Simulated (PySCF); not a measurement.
```yaml
atoms:
  - { symbol: C, position_ang: [-2.7492, -0.3938, -0.2869] }
  - { symbol: C, position_ang: [-1.6245, 0.2787, 0.4893] }
  - { symbol: Si, position_ang: [0.0838, -0.1575, -0.1970] }
  - { symbol: S, position_ang: [1.5084, 0.8875, 1.0332] }
  - { symbol: Si, position_ang: [3.3924, 0.3365, 0.1817] }
  - { symbol: H, position_ang: [-3.7202, -0.1267, 0.1264] }
  - { symbol: H, position_ang: [-2.7297, -0.0909, -1.3310] }
  - { symbol: H, position_ang: [-2.6496, -1.4759, -0.2493] }
  - { symbol: H, position_ang: [-1.7665, 1.3607, 0.4643] }
  - { symbol: H, position_ang: [-1.6846, -0.0129, 1.5396] }
  - { symbol: H, position_ang: [0.2627, 0.2936, -1.5771] }
  - { symbol: H, position_ang: [0.3730, -1.5885, -0.1044] }
  - { symbol: H, position_ang: [4.3517, 1.0388, 1.0136] }
  - { symbol: H, position_ang: [3.5288, -1.1125, 0.2578] }
  - { symbol: H, position_ang: [3.4191, 0.7706, -1.2095] }
```

Geometry: GFN2-xTB.

Method: PBE0/pcSseg-1, SCF density, gas phase, non-relativistic (PySCF 2.14.0).

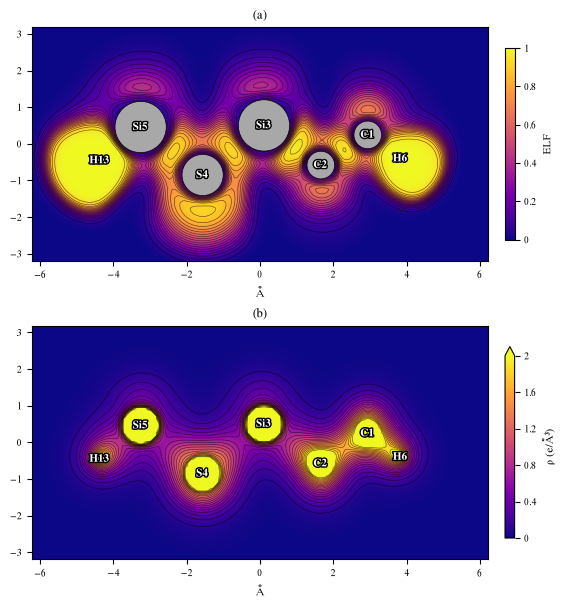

C₂H₁₀SSi₂. (a) ELF; (b) total electron density on the plane of atoms Si3, S4 and Si5. Grey discs cover the atomic cores in the ELF map.

What does the map show?

The plane passes through C, Si, S and H nuclei.
C–C (1.52 Å): ρ is about 1.6 e/Å³ halfway; the ELF peaks at about 0.95 between the atoms (a covalent bond).
C–Si (1.89 Å): ρ is about 0.94 e/Å³ halfway; the ELF peaks at about 0.95 between the atoms (localised, covalent bonding).
Si–S (2.14 Å): ρ at the midpoint is about 0.82 e/Å³; the ELF peaks at about 0.90 between the atoms, as expected for a shared electron pair.
C–H (1.09 Å): ρ is about 2 e/Å³ halfway; the ELF climbs to about 1 towards the hydrogen, as it does in any bond to H (an ordinary covalent bond to hydrogen).
Si–H (1.45 Å): ρ at the midpoint is about 0.83 e/Å³; the ELF climbs to about 1 towards the hydrogen.
The ELF also peaks beside S4, away from the bonds: lone-pair regions.

The PBE0/pcSseg-1 NMR shielding run behind this (15 atoms in its input) took 58 s of wall time on one thread of Intel Xeon at 2.5 GHz, with a peak memory of 0.72 GiB. The host was shared, so the time is rough.
